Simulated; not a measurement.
# 1T-TiS2 monolayer in a perpendicular field, part 2 of 4

Aim: how the 1T-TiS2 monolayer screens a field along its normal, and what the field does to its bands. A positive field points along +c.

Plane-wave DFT, PBE-D3(BJ), built-in PAW (the session's first sound run).

So far. Step 2 (Relaxation): The lattice constant a goes from 3.410 to 3.370 Å.

## 3. Single point, field 0, start network

A sawtooth potential applies the field, turning back in the middle of the vacuum. With the dipole correction the typed value is the field outside the slab. The induced dipole is small, so the SCF threshold is tight.

The cell differs from the one that the last finished run ended in (c 37.214 → 20.863 Å).

input.yaml

```yaml
crystal:
  lattice:
    - [3.3695376782, 0.0, 0.0]
    - [-1.6847688391, 2.9181052283, 0.0]
    - [0.0, 0.0, 20.8633818992]
  atoms:
    - { symbol: S, position: [0.6666666667, 0.3333333333, 0.4313778103] }
    - { symbol: Ti, position: [0.0, 0.0, 0.5] }
    - { symbol: S, position: [0.3333333333, 0.6666666667, 0.5686221897] }
kpoints:
  mp_grid: { grid: [18, 18, 1] }
  band_path:
    path: [[0, 0, 0], [0.5, 0, 0], [0.33333333, 0.33333333, 0], [0, 0, 0]]
    npoints: 16
hamiltonian:
  xc: pbe
  dispersion: d3bj
scf:
  occupations: { method: fermi_dirac, width: 0.02585 }
  convergence: { dr2_threshold: 1.0e-10 }
efield:
  axis: 3
  dipole_correction: true
  ramp_position: 0.97
  ramp_width: 0.06
  amplitude: 0
output:
  dos: { projected: true, e_range: [-6, 5] }
  bader: true
  write_potential: true
  write_density: true
  volumetric_format: npy
  elf: true
```

Run with:

```sh
> dft run input.yaml --threads 2 --pin off --max-ram 3072MiB --backend cpu --events-out ev --progress --plain --runs-dir out
```

Numbers of over 12 decimals in the logs are rounded to 6 here.

What it wrote:

```text
[...]
Crystal: 3 atoms, lattice volume = 205.143 Å³
Basis set: ecut = 420 eV, 4029 PW (Γ)
Bands: 16, of which v1, the nominal top of the filled ones, is band 12 counted from 1 (11 counted from 0)
Symmetry: 6 space group operations
k-points: 37 of 324 (time reversal used)
[...]
SCF iter   1: F=—  HF=-4308.514828 eV  |F-HF|=—  |Δ(HF+E_count)|=         —  Δρ=1.63e-3  dr2=1.16e-2  ethr=1.77e-3  p=0.000 e·Å  D=1.42e-14 V/Å  ΔV_dip=-0.00 eV  dr2_dipole=9.68e-9  V_vac-E_F(+/−)=5.75/5.75 eV  ⟨swp⟩=8.8  Hψ=3988  notcnv=0
efield: sawtooth ramp at fractional position 0.9700 (set: `efield.ramp_position`, or a place that a band, a saddle search or an elastic batch's reference lends), width 0.0600; the density the first Hamiltonian is built on has a dipole p = 0.000 e·Å; the dipole correction subtracts the counter field D = 1.42e-14 V/Å, which shifts the + side's vacuum level by -0.00 eV against the − side's; the planar-averaged density in the ramp window peaks in size at 1.4e-5 e/Å³
[...]
SCF iter   2: F=—  HF=-4308.524382 eV  |F-HF|=—  |Δ(HF+E_count)|=   9.55e-3  Δρ=4.08e-3  dr2=8.13e-2  ethr=4.82e-5  p=-0.000 e·Å  D=-4.88e-5 V/Å  ΔV_dip=0.00 eV  dr2_dipole=2.56e-7  V_vac-E_F(+/−)=5.90/5.90 eV  ⟨swp⟩=4.0  Hψ=1831  notcnv=0
[...]
SCF iter  10: F=-4308.514995 eV  HF=-4308.514995 eV  |F-HF|=1.73e-11  |Δ(HF+E_count)|=   1.11e-9  Δρ=9.16e-8  dr2=2.03e-11  ethr=1.00e-12  p=0.000 e·Å  D=3.98e-7 V/Å  ΔV_dip=-0.00 eV  dr2_dipole=2.51e-12  V_vac-E_F(+/−)=5.74/5.74 eV  ⟨swp⟩=1.6  Hψ=1809  notcnv=0
SCF 1 converged in 10 iterations: F = -4308.514995 eV  dr2 = 2.03e-11
[...]
NSCF: frozen V_eff on 49 k-points
efield: sawtooth ramp at fractional position 0.9700 (kept from the solve that this one continues, or follows in the run), width 0.0600; the density the first Hamiltonian is built on has a dipole p = 0.000 e·Å; the dipole correction subtracts the counter field D = 3.98e-7 V/Å, which shifts the + side's vacuum level by -0.00 eV against the − side's; the planar-averaged density in the ramp window peaks in size at 2.3e-6 e/Å³
WARN: The output density's exchange-correlation potential varies sharply where the density is thin. Do not read a vacuum level from v_tot or v_xc, or from such a field of the output density. On a cell that repeats whose density bears no net charge and no dipole along the vacuum's axis use v_es (v_loc + v_h of the components); under efield.dipole_correction with no amplitude use v_es + v_field, which holds any externa [...]
SCF converged after 10 iterations
Free energy (F): -4308.514995 eV
[...]
Internal energy: -4308.514118 eV  (E = F + TS)
E sigma→0 (E₀):  -4308.514556 eV
Entropy (-TS):   -0.000878 eV (-0.293 meV/atom)
Fermi energy:    -1.954656 eV
Dipole field:    D = -0.000002 V/Å  (p = -0.000002 e·Å, saw-weighted, corrected)
Work function:   Φ+ = 5.7424 eV   Φ− = 5.7424 eV
Levels:          The Fermi level and band energies are counted from a zero that moves with the ramp; work functions are not
[...]
--- Band table (eV; the first three rows and the last of 37) ---
  k-point 0: bands = [... 8 lower, -4.6712, -3.4651, -1.8543, -1.8543, -1.4681, -1.4681, -0.8956, 1.7351]
  k-point 1: bands = [... 8 lower, -4.6580, -3.3475, -2.2572, -2.1008, -1.3290, -1.2286, -0.8084, 1.5855]
  k-point 2: bands = [... 8 lower, -4.6226, -3.1307, -2.9557, -2.4531, -1.3056, -0.9010, -0.6086, 1.2694]
  k-point 36: bands = [... 8 lower, -6.0403, -4.6695, -4.4101, -4.4101, -0.7163, -0.2887, -0.2887, 1.3458]
--- Bader charges: 3 sites ---
  site symbol  charge [e]  shift [e]
     0      S     -0.8724     0.0005
     1     Ti      1.7446     0.0009
     2      S     -0.8724     0.0005
  estimated error of the sums over rays = 5.7e-4 e
```

It took 38 s on 2 threads of Arm Neoverse N1, shared host; peak memory 0.47 GiB; 76 s of CPU time.

In the SCF lines HF is the Harris–Foulkes energy and dr2 the Hartree energy of the density residual, in eV; the loop may stop once dr2 is under the threshold and the program's other checks hold. Hψ counts applications of the Hamiltonian.

Numbers from this step:

- energy at zero smearing: -4308.5146 eV
- work function, upper face: 5.742 eV
- dipole along the normal: -1.94e-6 e·Å

Running mean over a fixed 2.8 Å (it still follows the layers) of the planar mean; the ramp of the sawtooth is left out. Electron's electrostatic potential energy less the Fermi level against z:

```
z (Å)  electron's electrostatic potential energy less the Fermi level (eV)
    3                                                                 5.74
    4                                                                 5.74
    5                                                                 5.74
    6                                                                 5.71
    7                                                                 5.00
    8                                                                0.991
    9                                                                -3.72
   10                                                                -7.21
   11                                                                -7.07
   12                                                                -2.99
   13                                                                 1.62
   14                                                                 5.26
   15                                                                 5.72
   16                                                                 5.74
   17                                                                 5.74
```

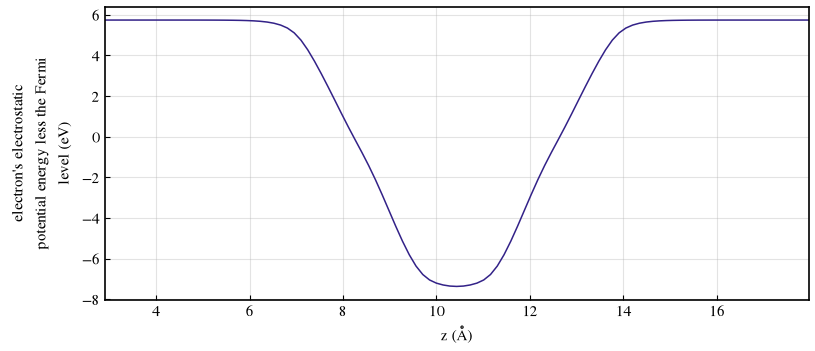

Electron's electrostatic potential energy less the Fermi level, plotted against z.

The density of states has structure finer than the step of the table below, so its rows give means over 0.25 eV, whole bins alone (the curve runs from -6 to 2.02 eV). Peaks (eV: height): -4.130: 10.1, -3.790: 5.04, -2.800: 17.2, -2.660: 9.78, -1.970: 6.44, 1.580: 12.3, 1.910: 10.4.

Table of density of states by energy, zero at the Fermi level; means over each step:

```
energy (eV)  density of states (states/eV a cell)
      -5.50                                     0
      -5.25                                 0.600
      -5.00                                  1.02
      -4.75                                  1.32
      -4.50                                  2.09
      -4.25                                  4.27
      -4.00                                  3.32
      -3.75                                  2.22
      -3.50                                 0.752
      -3.25                                  2.77
      -3.00                                  3.58
      -2.75                                  7.12
      -2.50                                  3.33
      -2.25                                  1.76
      -2.00                                  3.17
      -1.75                                  2.35
      -1.50                                  2.82
      -1.25                                  2.46
      -1.00                                  1.95
      -0.75                                 0.579
      -0.50                                 0.316
      -0.25                                 0.224
       0.00                                 0.390
       0.25                                  1.37
       0.50                                  2.04
       0.75                                  2.87
       1.00                                  1.56
       1.25                                  1.87
       1.50                                  5.46
       1.75                                  4.40
```

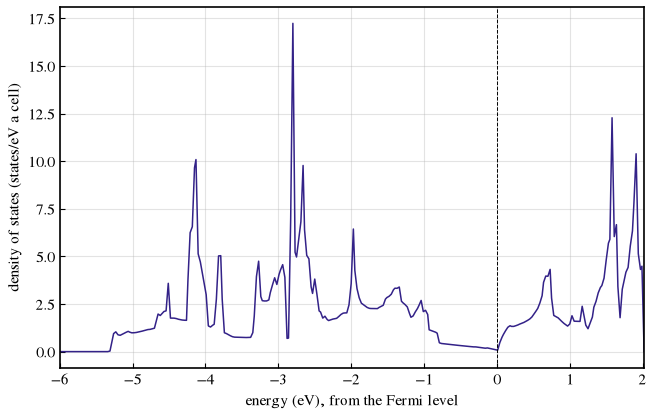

Density of states, plotted against energy.

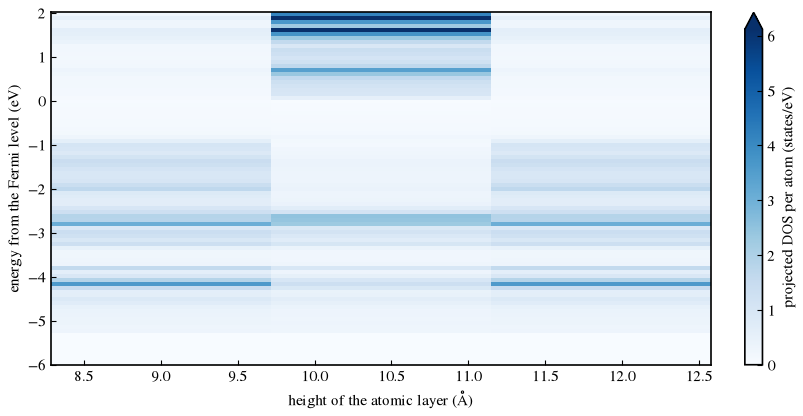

Projected DOS per atom over height of the atomic layer and energy from the Fermi level. Layers: S Ti S from below.

The electronic bands at the labelled points (eV, zero at the Fermi level):

```
point  band 9  band 10  band 11  band 12  band 13  band 14  band 15  band 16
    Γ   -2.72    -1.51     0.10     0.10     0.49     0.49     1.06     3.69
    M   -2.92    -2.72    -1.97    -1.33     0.02     1.58     2.00     3.68
    K   -4.09    -2.71    -2.46    -2.46     1.24     1.67     1.67     3.30
    Γ   -2.72    -1.51     0.10     0.10     0.49     0.49     1.06     3.69
```

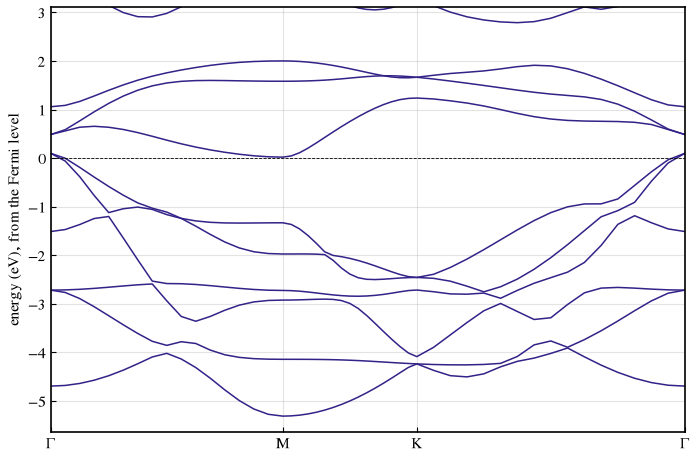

Electronic bands along the path.

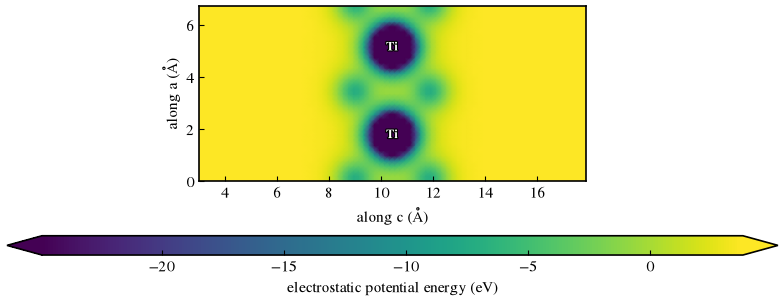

Electrostatic potential energy in the ca plane at fractional y = 0.000, with atoms of Ti within 0.2 Å of it. With pseudopotentials it is smooth inside the atoms' cores, unlike the true potential. The map starts off the cell's origin, so that atoms lie inside it. The far vacuum is left out of the map.

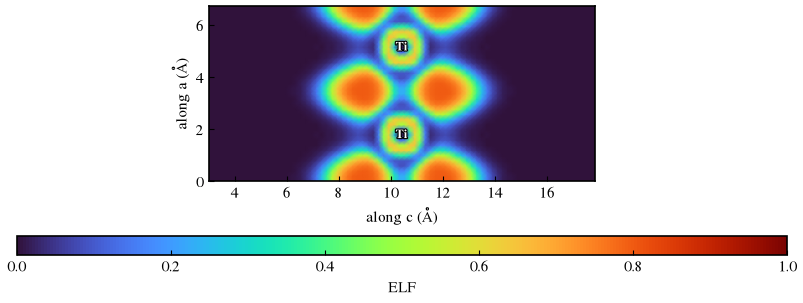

ELF in the ca plane at fractional y = 0.000, with atoms of Ti within 0.2 Å of it. It is the smooth field of the valence electrons, not physical close to the nuclei. The map starts off the cell's origin, so that atoms lie inside it. The far vacuum is left out of the map.

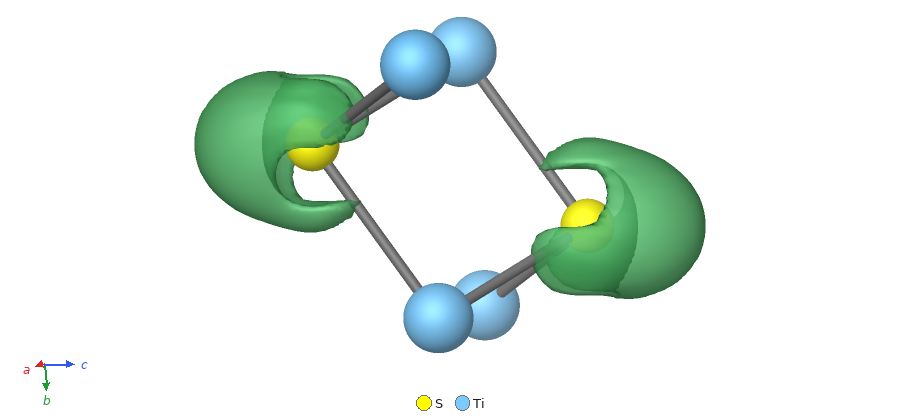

Surface of ELF = 0.85.

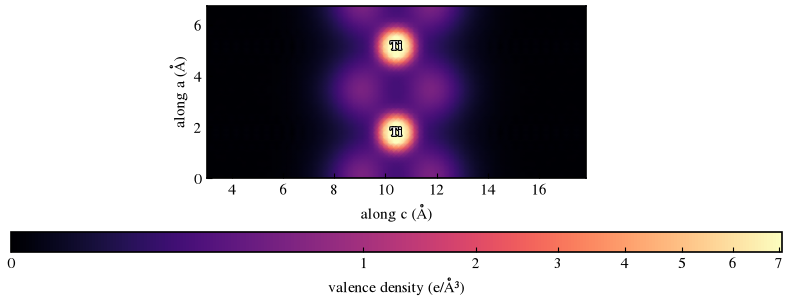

Valence density in the ca plane at fractional y = 0.000, with atoms of Ti within 0.2 Å of it. It is the smooth field of the valence electrons, not physical close to the nuclei. The map starts off the cell's origin, so that atoms lie inside it. The colour scale is stretched toward low values. The far vacuum is left out of the map.

The work function of the upper face is 5.74 eV.

## 4. Single point, field 0.1 V/Å

input.yaml, as its differences from that of step 3:

```diff
@@ -23,8 +23,6 @@
   dipole_correction: true
-  ramp_position: 0.97
-  ramp_width: 0.06
-  amplitude: 0
+  ramp_position: 0.9401
+  ramp_width: 0.1198
+  amplitude: 0.1
 output:
-  dos: { projected: true, e_range: [-6, 5] }
-  bader: true
   write_potential: true
@@ -32,2 +30 @@
   volumetric_format: npy
-  elf: true
```

What it wrote:

```text
[...]
Crystal: 3 atoms, lattice volume = 205.143 Å³
Basis set: ecut = 420 eV, 4029 PW (Γ)
Bands: 16, of which v1, the nominal top of the filled ones, is band 12 counted from 1 (11 counted from 0)
Symmetry: 6 space group operations
k-points: 37 of 324 (time reversal used)
[...]
--- Band table (eV; the first three rows and the last of 37) ---
  k-point 0: bands = [... 8 lower, -4.6716, -3.4655, -1.8546, -1.8546, -1.4685, -1.4685, -0.8960, 1.7347]
  k-point 1: bands = [... 8 lower, -4.6584, -3.3479, -2.2576, -2.1012, -1.3293, -1.2289, -0.8088, 1.5851]
  k-point 2: bands = [... 8 lower, -4.6229, -3.1311, -2.9560, -2.4535, -1.3059, -0.9013, -0.6090, 1.2689]
  k-point 36: bands = [... 8 lower, -6.0407, -4.6699, -4.4200, -4.4009, -0.7167, -0.2896, -0.2885, 1.3426]
[key lines of the parts left out:]
SCF converged after 12 iterations
Free energy (F): -4308.516312 eV
Fermi energy:    -1.954989 eV
Dipole field:    D = 0.023223 V/Å  (p = 0.026328 e·Å, saw-weighted, corrected)
```

Elapsed: 18 s, on 2 threads; peak memory 0.45 GiB; 36 s of CPU time.

The dipole is 0.0263 e·Å.

## 5. Atoms held, field -0.1 V/Å

input.yaml, as its differences from that of step 4:

```diff
@@ -25,3 +25,3 @@
   ramp_width: 0.1198
-  amplitude: 0.1
+  amplitude: -0.1
 output:
```

What it wrote:

```text
[...]
Crystal: 3 atoms, lattice volume = 205.143 Å³
Basis set: ecut = 420 eV, 4029 PW (Γ)
Bands: 16, of which v1, the nominal top of the filled ones, is band 12 counted from 1 (11 counted from 0)
Symmetry: 6 space group operations
k-points: 37 of 324 (time reversal used)
[...]
--- Band table (eV; the first three rows and the last of 37) ---
  k-point 0: bands = [... 8 lower, -4.6716, -3.4655, -1.8546, -1.8546, -1.4685, -1.4685, -0.8960, 1.7347]
  k-point 1: bands = [... 8 lower, -4.6584, -3.3479, -2.2576, -2.1012, -1.3293, -1.2289, -0.8088, 1.5851]
  k-point 2: bands = [... 8 lower, -4.6229, -3.1311, -2.9560, -2.4535, -1.3059, -0.9013, -0.6090, 1.2689]
  k-point 36: bands = [... 8 lower, -6.0407, -4.6699, -4.4200, -4.4009, -0.7167, -0.2896, -0.2885, 1.3426]
[key lines of the parts left out:]
SCF converged after 12 iterations
Free energy (F): -4308.516312 eV
Fermi energy:    -1.954988 eV
Dipole field:    D = -0.023224 V/Å  (p = -0.026328 e·Å, saw-weighted, corrected)
```

It took 18 s on 2 threads; peak memory 0.45 GiB.

The dipole is -0.0263 e·Å.

## 6. Single point, field 0.2 V/Å

input.yaml, as its differences from that of step 5:

```diff
@@ -25,3 +25,3 @@
   ramp_width: 0.1198
-  amplitude: -0.1
+  amplitude: 0.2
 output:
```

What it wrote:

```text
[...]
Crystal: 3 atoms, lattice volume = 205.143 Å³
Basis set: ecut = 420 eV, 4029 PW (Γ)
Bands: 16, of which v1, the nominal top of the filled ones, is band 12 counted from 1 (11 counted from 0)
Symmetry: 6 space group operations
k-points: 37 of 324 (time reversal used)
[...]
--- Band table (eV; the first three rows and the last of 37) ---
  k-point 0: bands = [... 8 lower, -4.6727, -3.4668, -1.8557, -1.8557, -1.4695, -1.4695, -0.8973, 1.7337]
  k-point 1: bands = [... 8 lower, -4.6595, -3.3492, -2.2587, -2.1023, -1.3304, -1.2300, -0.8100, 1.5838]
  k-point 2: bands = [... 8 lower, -4.6241, -3.1325, -2.9571, -2.4546, -1.3069, -0.9024, -0.6103, 1.2675]
  k-point 36: bands = [... 8 lower, -6.0419, -4.6708, -4.4307, -4.3925, -0.7177, -0.2912, -0.2891, 1.3388]
[key lines of the parts left out:]
SCF converged after 12 iterations
Free energy (F): -4308.520261 eV
Fermi energy:    -1.955991 eV
Dipole field:    D = 0.046451 V/Å  (p = 0.052661 e·Å, saw-weighted, corrected)
```

Wall time 19 s (2 threads); peak memory 0.45 GiB; 37 s of CPU time.

The dipole is 0.0527 e·Å.

## 7. Atoms held, field -0.2 V/Å

input.yaml, as its differences from that of step 6:

```diff
@@ -25,3 +25,3 @@
   ramp_width: 0.1198
-  amplitude: 0.2
+  amplitude: -0.2
 output:
```

What it wrote:

```text
[...]
Crystal: 3 atoms, lattice volume = 205.143 Å³
Basis set: ecut = 420 eV, 4029 PW (Γ)
Bands: 16, of which v1, the nominal top of the filled ones, is band 12 counted from 1 (11 counted from 0)
Symmetry: 6 space group operations
k-points: 37 of 324 (time reversal used)
[...]
--- Band table (eV; the first three rows and the last of 37) ---
  k-point 0: bands = [... 8 lower, -4.6727, -3.4668, -1.8557, -1.8557, -1.4695, -1.4695, -0.8973, 1.7337]
  k-point 1: bands = [... 8 lower, -4.6595, -3.3492, -2.2587, -2.1023, -1.3304, -1.2300, -0.8100, 1.5838]
  k-point 2: bands = [... 8 lower, -4.6241, -3.1325, -2.9571, -2.4546, -1.3069, -0.9024, -0.6103, 1.2675]
  k-point 36: bands = [... 8 lower, -6.0419, -4.6708, -4.4307, -4.3925, -0.7177, -0.2912, -0.2891, 1.3388]
[key lines of the parts left out:]
SCF converged after 12 iterations
Free energy (F): -4308.520261 eV
Fermi energy:    -1.955991 eV
Dipole field:    D = -0.046450 V/Å  (p = -0.052660 e·Å, saw-weighted, corrected)
```

Run time: 19 s. Hardware: 2 threads; peak memory 0.44 GiB.

The dipole is -0.0527 e·Å.

## 8. Atoms held, field 0.35 V/Å

input.yaml, as its differences from that of step 7:

```diff
@@ -23,6 +23,8 @@
   dipole_correction: true
-  ramp_position: 0.9401
-  ramp_width: 0.1198
-  amplitude: -0.2
+  ramp_position: 0.912
+  ramp_width: 0.176
+  amplitude: 0.35
 output:
+  dos: { projected: true, e_range: [-6, 5] }
+  bader: true
   write_potential: true
@@ -30 +32,2 @@
   volumetric_format: npy
+  elf: true
```

What it wrote:

```text
[...]
Crystal: 3 atoms, lattice volume = 205.143 Å³
Basis set: ecut = 420 eV, 4029 PW (Γ)
Bands: 16, of which v1, the nominal top of the filled ones, is band 12 counted from 1 (11 counted from 0)
Symmetry: 6 space group operations
k-points: 37 of 324 (time reversal used)
[...]
k-point 2: bands = [... 8 lower, -4.6271, -3.1362, -2.9599, -2.4576, -1.3098, -0.9054, -0.6138, 1.2633]
  k-point 36: bands = [... 8 lower, -6.0453, -4.6734, -4.4480, -4.3812, -0.7206, -0.2949, -0.2913, 1.3316]
--- Bader charges: 3 sites ---
  site symbol  charge [e]  shift [e]
     0      S     -0.8884     0.0005
     1     Ti      1.7445     0.0009
     2      S     -0.8562     0.0005
  estimated error of the sums over rays = 6.8e-4 e
[key lines of the parts left out:]
SCF converged after 13 iterations
Free energy (F): -4308.531124 eV
Fermi energy:    -1.958763 eV
Dipole field:    D = 0.081315 V/Å  (p = 0.092186 e·Å, saw-weighted, corrected)
```

It took 41 s on 2 threads; peak memory 0.45 GiB; 81 s of CPU time.

The dipole is 0.0922 e·Å.

(Part 2 of 4 ends here.)

[Logs are printed without paths, hosts, clocks, repeated set-up lines and the standing remarks that a program may print on its own settings, such as how far it seeks lower states.]

[Hosts, paths, dates, database ids (printed as entryN), source tags and the programs' standing remarks are cut or masked in the printed files.]

[Maps of the electrostatic potential energy from the program leave out the sawtooth potential of an applied field or a dipole correction, so their vacuum need not be flat; planar profiles and work functions include it.]
